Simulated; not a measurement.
**HfO2 (model cell, started as fluorite): following an unstable mode**

Aim: this structure of HfO2 (model cell, started as fluorite) is to be tested for unstable modes, and one is followed downhill.

Program: an electronic-structure code. Level of theory: DFT PBEsol, scalar-relativistic, plane waves, PAW; PAW set soft_1. Results are calculated unless marked as measured.

## 1. The structure

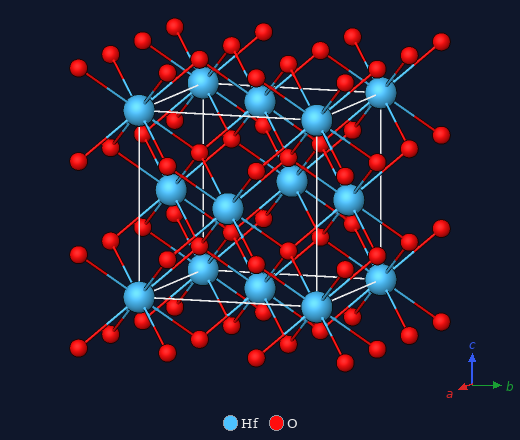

The cell as given, slightly off an axis (hafnium blue, oxygen red). This picture shows the conventional cell, with its axes. Some periodic images of atoms are drawn too.

## 2. Response at finite wavevector

The cell comes from relaxations at this level that are not shown. Stability and thermal properties need the whole zone. Linear response on a 4×4×4 q mesh gives force constants as far as a supercell of that size would, and the tensors from the zone-centre run are typed in so that the long-range dipole term is interpolated apart.

File input.yaml:

```yaml
crystal:
  lattice:
    - [0.0, 2.5222483991, 2.5222483991]
    - [2.5222483991, 0.0, 2.5222483991]
    - [2.5222483991, 2.5222483991, 0.0]
  atoms:
    - { symbol: Hf, position: [0.0, 0.0, 0.0] }
    - { symbol: O, position: [0.25, 0.25, 0.25] }
    - { symbol: O, position: [0.75, 0.75, 0.75] }
kpoints:
  mp_grid: { grid: [8, 8, 8] }
hamiltonian:
  xc: pbesol
  pseudopotentials: { kind: paw, paw: { folder: soft_1 }, xc_functional: pbe }
scf:
  occupations: { method: fixed }
output:
  eigenvalues: true
phonons:
  method: dfpt
  qmesh: [4, 4, 4]
  temperatures: { t_max: 1000, t_step: 50 }
  qpath:
    path:
      - [[0.0, 0.0, 0.0], [0.5, 0.0, 0.5], [0.625, 0.25, 0.625]]
      - [[0.375, 0.375, 0.75], [0.0, 0.0, 0.0], [0.5, 0.5, 0.5], [0.5, 0.25, 0.75], [0.5, 0.0, 0.5]]
    npoints: 10
  non_analytic_term:
    high_frequency_dielectric_tensor: [[5.3795, 0.0, 0.0], [0.0, 5.3795, 0.0], [0.0, 0.0, 5.3795]]
    born_effective_charges:
      - { species: Hf, tensor: [[5.5632, 0.0, 0.0], [0.0, 5.5632, 0.0], [0.0, 0.0, 5.5632]] }
      - { species: O, tensor: [[-2.7816, 0.0, 0.0], [0.0, -2.7816, 0.0], [0.0, 0.0, -2.7816]] }
      - { species: O, tensor: [[-2.7816, 0.0, 0.0], [0.0, -2.7816, 0.0], [0.0, 0.0, -2.7816]] }
    source: "zone-centre run at this cell"
```

Command:

```console
dft run input.yaml --threads 8 --pin off --max-ram 16384MiB --backend cpu --events-out ev --progress --plain --runs-dir out
```

Numbers of over 12 decimals in the logs are rounded to 6 here.

The program printed:

```text
Warning: phonons: the dynamical matrix that this run interpolates holds no multipole term above the dipole-dipole one, and a site of this crystal is no centre of inversion, so its interpolated transverse optical and acoustic branches and sound speeds can stay off near Gamma, and the density of states and the thermodynamics with them. What a run solves at a wave vector of phonons.qpoints, Gamma apart, where the deck admits one, is free of this, and under fd what a larger phonons.supercell samples
Engine: dft, aarch64-unknown-linux-gnu
Pseudopotentials: kind: paw
Pseudopotential: Hf, paw, valence charge 26, recommended cutoff 420 eV (normal), soft_1/Hf.paw
Pseudopotential: O, paw, valence charge 6, recommended cutoff 420 eV (normal), soft_1/O.paw
Functional definition: PBEsol
  exchange = pbesol_x
  correlation = pbesol_c
Crystal: 3 atoms, lattice volume = 32.092 Å³
Basis set: ecut = 420 eV, 609 PW (Γ), exchange–correlation on 48×48×48 points (8 copies of the dense FFT grid, shifted against one another)
Bands: 23, of which v1, the nominal top of the filled ones, is band 19 counted from 1 (18 counted from 0)
Symmetry: 48 space group operations
k-points: 29 of 512
Non-local potential: Hf, projectors of the file, l = 0: 3, l = 1: 2, l = 2: 2, l = 3: 3
Non-local potential: O, projectors of the file, l = 0: 2, l = 1: 2, l = 2: 1
PAW form: soft (Blöchl's): semilocal exchange-correlation on the pseudo side does not see the compensation charge
PAW frozen core: Hf, regenerated for the run's functional, and the local potential with it (the file was generated under x = pbe(κ = 0.804, μ = 0.219515), c = pbe(β = 0.066725))
PAW frozen core: O, regenerated for the run's functional, and the local potential with it (the file was generated under x = pbe(κ = 0.804, μ = 0.219515), c = pbe(β = 0.066725))
PAW one-centre angular grid: Hf, 590 points (default); XC on 64 Gauss nodes
PAW one-centre angular grid: O, 110 points (default); XC on 64 Gauss nodes
Initial density: superposition of atomic densities (chi_scale 0.1, normalization cell, long waves kept (reshape's long-wave potential 0.00 eV rms))
Initial wavefunctions: pseudopotential atomic-orbital guess
Functional: x = pbesol(κ = 0.804, μ = 0.123457), c = pbesol(β = 0.046)
SCF iter   1: F=—  HF=-16726.434862 eV  |F-HF|=—  |Δ(HF+E_count)|=         —  Δρ=9.04e-2  dr2=1.92e0  ethr=3.10e-3  ⟨swp⟩=4.2  Hψ=2195  notcnv=0  defer=56
preconditioner: auto → none  [insulator: Δε(μ)=3.042 eV  Ē_g=19.280 eV  n_scr=14 (ndim 8)  ℏωp=39.3 eV  f_vac=0.001  ε∞_Penn≈5.2]
SCF iter   2: F=—  HF=-16725.940856 eV  |F-HF|=—  |Δ(HF+E_count)|=   4.94e-1  Δρ=3.78e-2  dr2=4.01e-1  ethr=3.10e-3  ⟨swp⟩=2.2  Hψ=1563  notcnv=0  defer=48
SCF iter   3: F=—  HF=-16725.863016 eV  |F-HF|=—  |Δ(HF+E_count)|=   7.78e-2  Δρ=2.62e-2  dr2=1.15e-1  ethr=1.06e-3  ⟨swp⟩=2.0  Hψ=1159  notcnv=0  defer=58
SCF iter   4: F=—  HF=-16725.847045 eV  |F-HF|=—  |Δ(HF+E_count)|=   1.60e-2  Δρ=6.16e-3  dr2=4.86e-3  ethr=3.03e-4  ⟨swp⟩=2.4  Hψ=1136  notcnv=0  defer=58
SCF iter   5: F=—  HF=-16725.850487 eV  |F-HF|=—  |Δ(HF+E_count)|=   3.44e-3  Δρ=2.75e-3  dr2=8.73e-4  ethr=1.28e-5  ⟨swp⟩=2.0  Hψ=1341  notcnv=0  defer=58
SCF iter   6: F=—  HF=-16725.850661 eV  |F-HF|=—  |Δ(HF+E_count)|=   1.74e-4  Δρ=3.00e-4  dr2=1.02e-5  ethr=2.30e-6  ⟨swp⟩=2.0  Hψ=1102  notcnv=0  defer=57
SCF iter   7: F=—  HF=-16725.850657 eV  |F-HF|=—  |Δ(HF+E_count)|=   3.71e-6  Δρ=3.05e-5  dr2=2.50e-7  ethr=2.69e-8  ⟨swp⟩=2.6  Hψ=1189  notcnv=0
SCF iter   8: F=—  HF=-16725.850659 eV  |F-HF|=—  |Δ(HF+E_count)|=   1.24e-6  Δρ=2.96e-6  dr2=9.11e-10  ethr=6.58e-10  ⟨swp⟩=2.2  Hψ=1205  notcnv=0
SCF iter   9: F=—  HF=-16725.850659 eV  |F-HF|=—  |Δ(HF+E_count)|=   1.75e-9  Δρ=7.65e-7  dr2=1.25e-10  ethr=2.40e-12  ⟨swp⟩=2.6  Hψ=1339  notcnv=0
SCF iter  10: F=-16725.850659 eV  HF=-16725.850659 eV  |F-HF|=7.28e-12  |Δ(HF+E_count)|=  2.18e-11  Δρ=4.09e-8  dr2=3.27e-13  ethr=1.00e-12  ⟨swp⟩=6.9  Hψ=4415  notcnv=0
SCF 1 converged in 10 iterations: F = -16725.850659 eV  dr2 = 3.27e-13
  greatest PAW one-centre occupation: 0.999 electrons in one spin orbital (limit 2), on the Hf atom at site 0 (counted from 0), in its partial waves of l = 3
NSCF: frozen V_eff on 29 k-points
NSCF: frozen V_eff on 59 k-points
DFPT response loops at q = (0, 0, 0) (fractional): preconditioner auto → none (the input reference at scf.mixing.eps_inf says where Resta's filter doesn't serve); β = 0.50; Broyden in place of MSR1
NSCF: frozen V_eff on 576 k-points
DFPT response loops at q = (0, 0, 0.25) (fractional): mixed as the last ones told, above
NSCF: frozen V_eff on 300 k-points
DFPT response loops at q = (0, 0, -0.5) (fractional): preconditioner auto → Resta (q_TF=auto, 2.806 Å⁻¹)  ε∞=4.0 (no band partly filled); β = 1.00, the filter's whole step (`scf.mixing.beta` (0.50) is not read by the response loops at its default; to damp them type it under 1.00, their step now; it binds the ground state too); Broyden in place of MSR1
NSCF: frozen V_eff on 328 k-points
DFPT response loops at q = (0, 0.25, 0.25) (fractional): preconditioner auto → none (the input reference at scf.mixing.eps_inf says where Resta's filter doesn't serve); β = 0.50; Broyden in place of MSR1
NSCF: frozen V_eff on 1024 k-points
DFPT response loops at q = (0, 0.25, -0.5) (fractional): preconditioner auto → Resta (q_TF=auto, 2.806 Å⁻¹)  ε∞=4.0 (no band partly filled); β = 1.00, the filter's whole step (`scf.mixing.beta` (0.50) is not read by the response loops at its default; to damp them type it under 1.00, their step now; it binds the ground state too); Broyden in place of MSR1
NSCF: frozen V_eff on 576 k-points
DFPT response loops at q = (0, 0.25, -0.25) (fractional): preconditioner auto → none (the input reference at scf.mixing.eps_inf says where Resta's filter doesn't serve); β = 0.50; Broyden in place of MSR1
NSCF: frozen V_eff on 190 k-points
DFPT response loops at q = (0, -0.5, -0.5) (fractional): preconditioner auto → Resta (q_TF=auto, 2.806 Å⁻¹)  ε∞=4.0 (no band partly filled); β = 1.00, the filter's whole step (`scf.mixing.beta` (0.50) is not read by the response loops at its default; to damp them type it under 1.00, their step now; it binds the ground state too); Broyden in place of MSR1
NSCF: frozen V_eff on 328 k-points
DFPT response loops at q = (0.25, -0.5, -0.25) (fractional): preconditioner auto → none (the input reference at scf.mixing.eps_inf says where Resta's filter doesn't serve); β = 0.50; Broyden in place of MSR1
SCF converged after 10 iterations
Free energy (F): -16725.850659 eV
Harris-Foulkes:  -16725.850659 eV  (|F-HF|=7.28e-12)
Internal energy: -16725.850659 eV  (E = F + TS)
E sigma→0 (E₀):  -16725.850659 eV
Fermi energy:    14.968409 eV
--- Per-component energies (eV) ---
  E_band       = 13.596172
  E_kinetic    = 742.638433
  E_local      = -6935.900388  (includes V_loc(G=0)·N_el)
  E_nonlocal   = 176.432469
  E_hartree    = 3309.379945
  E_xc         = -406.039637
  E_vxc        = -436.287097  (∫ρ·V_xc dr)
  E_paw        = -7892.722107  (= ΣΔE_a)
  E_vpaw       = -152.048868  (= ΣTr[D̂ρ^β])
  E_aug_tail   = 0.001713  (compensation charges beyond the density's cutoff)
  E_ewald      = -5720.962719
  E_core_change = 1.321632  (= ΣΔE_core)
  E_smearing   = -0.000000  (= −TS)
  E_closure    = -0.000000  (closes the sum)
  Σ components = -16725.850659   (vs F -16725.850659, Δ=0.00e0)
--- Band table (eV; the first three rows and the last of 29) ---
  k-point 0: bands = [... 15 lower, 9.4161, 14.3344, 14.3344, 14.3344, 18.7762, 18.7762, 20.6748, 25.5709]
  k-point 1: bands = [... 15 lower, 9.8689, 13.8623, 14.0326, 14.0326, 19.0823, 19.0823, 21.2895, 24.8264]
  k-point 2: bands = [... 15 lower, 10.8978, 12.9269, 13.4937, 13.4937, 19.5350, 19.5350, 21.9329, 24.2586]
  k-point 28: bands = [... 15 lower, 12.3104, 12.3104, 13.4791, 14.7537, 19.7376, 20.1014, 22.1288, 22.1288]
--- Phonons (Γ-DFPT): 2 representative perturbations + reference (Σ response iterations 7) ---
  ASR residual: 1.725e-5 → 0.000e0 eV/Å²; symmetrization residual: 9.843e-8 eV/Å²
  ASR residual per site (eV/Å²): 8.92e-6 1.72e-5 1.72e-5
  Γ frequencies (cm⁻¹): 0.00 0.00 0.00 236.32 236.32 236.32 580.26 580.26 580.26
--- Phonons (arbitrary-q DFPT): 8 irreducible q on the 4×4×4 mesh ---
  q = [0.0000, 0.0000, 0.0000] (star 1, of the zone-centre solve; hermiticity 1.74e-8, symmetrization 1.71e-12): -0.00 0.00 0.00 236.32 236.32 236.32 580.26 580.26 580.26
  q = [0.0000, 0.0000, 0.2500] (star 8, 2 solved perturbations on 288 of 512 k-point pairs; hermiticity 6.64e-8, symmetrization 3.15e-10): 77.05 77.05 146.63 320.27 320.27 537.53 555.53 555.53 605.68
  q = [0.0000, 0.0000, -0.5000] (star 4, 2 solved perturbations on 150 of 512 k-point pairs; hermiticity 2.42e-5, symmetrization 1.21e-5): 88.30 88.30 192.98 403.08 403.08 499.73 515.77 515.77 588.83
  q = [0.0000, 0.2500, 0.2500] (star 6, 4 solved perturbations in 528 linear systems a pass and spin channel, the states on 164 of 512 k-point pairs; hermiticity 1.65e-8, symmetrization 4.27e-9): 75.56 75.56 197.30 251.80 251.80 432.81 574.78 574.78 653.80
  q = [0.0000, 0.2500, -0.5000] (star 24, 4 solved perturbations in 1600 linear systems a pass and spin channel, the states on 512 of 512 k-point pairs; hermiticity 2.71e-8, symmetrization 1.44e-9): 91.97 124.52 190.78 265.17 343.99 350.97 543.04 568.02 655.15
  q = [0.0000, 0.2500, -0.2500] (star 12, 4 solved perturbations in 904 linear systems a pass and spin channel, the states on 288 of 512 k-point pairs; hermiticity 4.46e-6, symmetrization 2.23e-6): 89.29 118.47 190.43 220.60 424.66 455.42 477.95 583.59 629.95
  q = [0.0000, -0.5000, -0.5000] (star 3, 4 solved perturbations in 308 linear systems a pass and spin channel, the states on 95 of 512 k-point pairs; hermiticity 4.68e-8, symmetrization 2.69e-8): -220.62 96.61 96.61 254.59 307.89 307.89 560.54 560.54 691.09
  q = [0.2500, -0.5000, -0.2500] (star 6, 4 solved perturbations in 502 linear systems a pass and spin channel, the states on 164 of 512 k-point pairs; hermiticity 4.03e-6, symmetrization 2.02e-6): -30.91 100.12 185.92 185.92 238.78 464.06 464.06 601.94 664.14
  sum rule: each row above includes the acoustic sum rule's correction from the zone centre's row sums; it moved no ω² by more than (0.54 cm⁻¹)²
  mesh force constants: q→R imaginary residual 5.83e-18; ASR residual 1.725e-5 → 0.000e0 eV/Å²; symmetrization residual 8.882e-15 eV/Å²
  interpolated dispersion: 63 rows × 9 modes
  density of states and harmonic sums: on the 24×24×24 q-mesh, interpolated from the force constants of a 4×4×4 supercell (with the dipole–dipole term of supplied tensors)
  largest difference from the sums on the solved wave vectors: F 2.12e-2 eV, S 2.83e-5 and C_V 7.70e-6 eV/K
  zero-point energy: 0.193382 eV/cell   skipped modes (ω ≤ 0): 54, of them read as no rigid motion or as one in doubt: 51 (1.057e-1 modes/cell left out, lowest -220.62 cm⁻¹)   left out of the sums: 1.18e-2 of the cell's modes: C_V's classical limit lies that fraction below 3 k_B per atom; for a crystal, a wire or a layer, F and S can be off by more, and a phonons.interpolated_qmesh denser along its periods is the remedy for the sampling
```

It took 53 s on 8 threads of Arm Neoverse V2, shared host; peak memory 1.3 GiB; 6.5 min of CPU time.

This step gave:

- gap on the k-mesh: 3.688 eV
- volume per atom: 10.70 Å³
- sum-rule residual before enforcement: 1.72e-5 eV/Å²
- lowest frequency on the path: -220.6 cm⁻¹
- point group: m-3m
- highest frequency on the path or at a solved wavevector: 691.1 cm⁻¹
- highest optical mode at the zone centre (no LO-TO term): 580.3 cm⁻¹
- lowest optical zone-centre mode: 236.3 cm⁻¹
- lowest mode on the q mesh (acoustic modes at Γ apart): -220.6 cm⁻¹

Frequencies (cm⁻¹) solved at each irreducible wavevector; negative means imaginary. Frequencies by wavevector, by row:

| q in reciprocal lattice units | star | mode 1 | mode 2 | mode 3 | mode 4 | mode 5 | mode 6 | mode 7 | mode 8 | mode 9 |
| --- | --- | --- | --- | --- | --- | --- | --- | --- | --- | --- |
| 0 0 0 | 1 | 0 | 0 | 0 | 236.3 | 236.3 | 236.3 | 580.3 | 580.3 | 580.3 |
| 0 0 0.25 | 8 | 77 | 77 | 146.6 | 320.3 | 320.3 | 537.5 | 555.5 | 555.5 | 605.7 |
| 0 0 -0.5 | 4 | 88.3 | 88.3 | 193 | 403.1 | 403.1 | 499.7 | 515.8 | 515.8 | 588.8 |
| 0 0.25 0.25 | 6 | 75.6 | 75.6 | 197.3 | 251.8 | 251.8 | 432.8 | 574.8 | 574.8 | 653.8 |
| 0 0.25 -0.5 | 24 | 92 | 124.5 | 190.8 | 265.2 | 344 | 351 | 543 | 568 | 655.1 |
| 0 0.25 -0.25 | 12 | 89.3 | 118.5 | 190.4 | 220.6 | 424.7 | 455.4 | 477.9 | 583.6 | 630 |
| 0 -0.5 -0.5 | 3 | -220.6 | 96.6 | 96.6 | 254.6 | 307.9 | 307.9 | 560.5 | 560.5 | 691.1 |
| 0.25 -0.5 -0.25 | 6 | -30.9 | 100.1 | 185.9 | 185.9 | 238.8 | 464.1 | 464.1 | 601.9 | 664.1 |

Interpolated from a 4×4×4 q mesh, with the LO-TO term (at Γ the limit along the path; where Γ stands inside the path, tables give the limit on arrival). Phonon branches along the path, in cm⁻¹:

| point | branch 1 | branch 2 | branch 3 | branch 4 | branch 5 | branch 6 | branch 7 | branch 8 | branch 9 |
| --- | --- | --- | --- | --- | --- | --- | --- | --- | --- |
| Γ | 0 | 0 | 0 | 236 | 236 | 580 | 580 | 580 | 617 |
| X | -221 | 97 | 97 | 255 | 308 | 308 | 560 | 560 | 691 |
| U | -88 | 92 | 151 | 214 | 329 | 371 | 535 | 572 | 672 |
| jump to K | -88 | 92 | 151 | 214 | 329 | 371 | 535 | 572 | 672 |
| Γ | 0 | 0 | 0 | 236 | 236 | 580 | 580 | 580 | 617 |
| L | 88 | 88 | 193 | 403 | 403 | 500 | 516 | 516 | 589 |
| W | -31 | 100 | 186 | 186 | 239 | 464 | 464 | 602 | 664 |
| X | -221 | 97 | 97 | 255 | 308 | 308 | 560 | 560 | 691 |

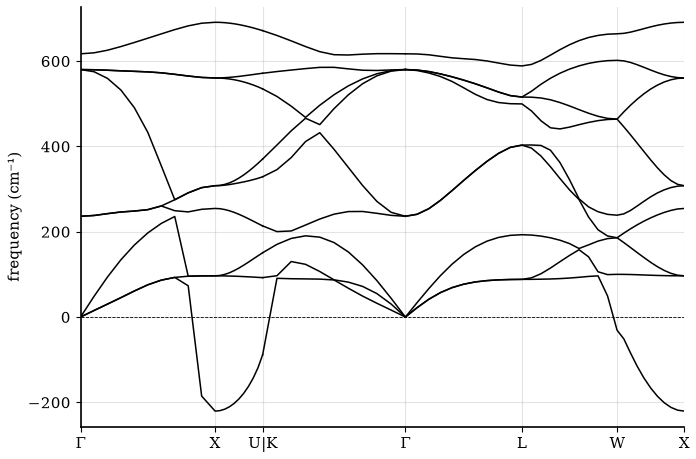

Phonon branches along the path.

Symmetry leaves 8 wavevectors to solve. The lowest mode among them, the acoustic zeros apart, lies at q = (0, -0.5, -0.5) and is imaginary, 220.6i cm⁻¹, so the energy falls along it.

## 3. The mode frozen in, largest atomic shift 0 Å

The mode followed lies at q = (0.25, -0.5, -0.25) with frequency 30.9i cm⁻¹, one of the unstable modes though not the softest. At small amplitude the distorted cell has space group no. 142 by a symmetry search on the positions. The undistorted cell that holds it gives the zero of energy on the same k mesh.

System of this step: HfO2 (model cell, started as fluorite). The structure is cubic, space group Fm-3m (No. 225). The conventional cell has a = 5.044 Å, b = 5.044 Å, c = 5.044 Å, α = 90.00°, β = 90.00°, γ = 90.00°. Nearest to Hf lie 8 O at 2.18 Å. O has 4 Hf at 2.18 Å nearest. Farther neighbours and most contacts between anions are not listed.

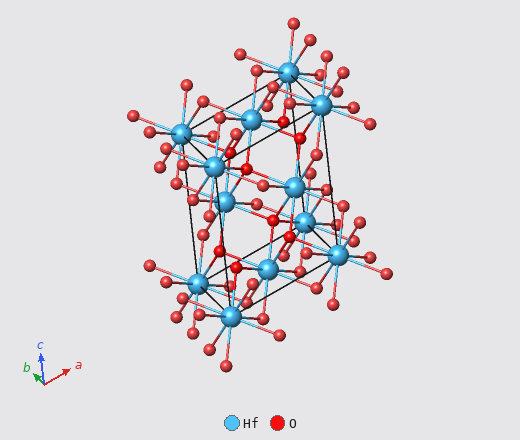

The cell of this step (hafnium blue, oxygen red). Some periodic images of atoms are drawn too.

File input.yaml:

```yaml
crystal:
  lattice:
    - [0.0, 0.0, -5.0444967983]
    - [5.0444967983, 0.0, 0.0]
    - [2.5222483991, -5.0444967983, -2.5222483991]
  atoms:
    - { symbol: Hf, position: [0.0, 0.0, 0.0] }
    - { symbol: Hf, position: [0.5, 0.5, 0.0] }
    - { symbol: Hf, position: [0.75, 0.25, 0.5] }
    - { symbol: Hf, position: [0.25, 0.75, 0.5] }
    - { symbol: O, position: [0.625, 0.625, 0.25] }
    - { symbol: O, position: [0.125, 0.125, 0.25] }
    - { symbol: O, position: [0.375, 0.875, 0.75] }
    - { symbol: O, position: [0.875, 0.375, 0.75] }
    - { symbol: O, position: [0.375, 0.375, 0.75] }
    - { symbol: O, position: [0.875, 0.875, 0.75] }
    - { symbol: O, position: [0.125, 0.625, 0.25] }
    - { symbol: O, position: [0.625, 0.125, 0.25] }
kpoints:
  mp_grid: { grid: [6, 6, 6] }
hamiltonian:
  xc: pbesol
  pseudopotentials: { kind: paw, paw: { folder: soft_1 }, xc_functional: pbe }
scf:
  occupations: { method: gaussian, width: 0.02 }
output:
  forces: true
  stress: true
  eigenvalues: true
```

The program printed:

```text
[...]
Crystal: 12 atoms, lattice volume = 128.367 Å³
Basis set: ecut = 420 eV, 2477 PW (Γ), exchange–correlation on 72×72×90 points (8 copies of the dense FFT grid, shifted against one another)
Bands: 92, of which v1, the nominal top of the filled ones, is band 76 counted from 1 (75 counted from 0)
Symmetry: 64 space group operations
[...]
k-points: 30 of 216
[...]
k-point 0: bands = [... 72 lower, 14.3345, 14.7538, 14.7538, 14.9684, 18.6563, 18.7762, 18.7762, 19.7376, ... 8 higher]
  k-point 1: bands = [... 72 lower, 14.3474, 14.4322, 14.8108, 14.8108, 18.7961, 18.8687, 19.0355, 19.3640, ... 8 higher]
  k-point 2: bands = [... 72 lower, 14.3479, 14.3479, 14.9182, 14.9182, 18.8737, 18.8737, 19.1330, 19.1333, ... 8 higher]
  k-point 29: bands = [... 72 lower, 13.4262, 13.4262, 13.9658, 13.9658, 19.3123, 19.3123, 19.4674, 19.4674, ... 8 higher]
[key lines of the parts left out:]
SCF converged after 10 iterations
Free energy (F): -66903.402861 eV
Fermi energy:    16.812368 eV
P = ⅓ Tr σ = 0.0024 GPa (0.024 kbar)
```

Elapsed: 4.3 s, on 8 threads; peak memory 0.9 GiB; 31 s of CPU time.

This step gave:

```yaml
pressure: 0.002448 GPa
energy_from_the_undistorted_cell: 0 meV/atom
```

At this level the gap is 3.69 eV on the k-mesh of the self-consistent run, which can miss the band edges.

(Continued in part 2 of 2.)

[Logs are printed without paths, hosts, clocks, repeated set-up lines and the standing remarks that a program may print on its own settings, such as how far it seeks lower states.]

[Hosts, paths, dates, database ids (printed as entryN), source tags and the programs' standing remarks are cut or masked in the printed files.]
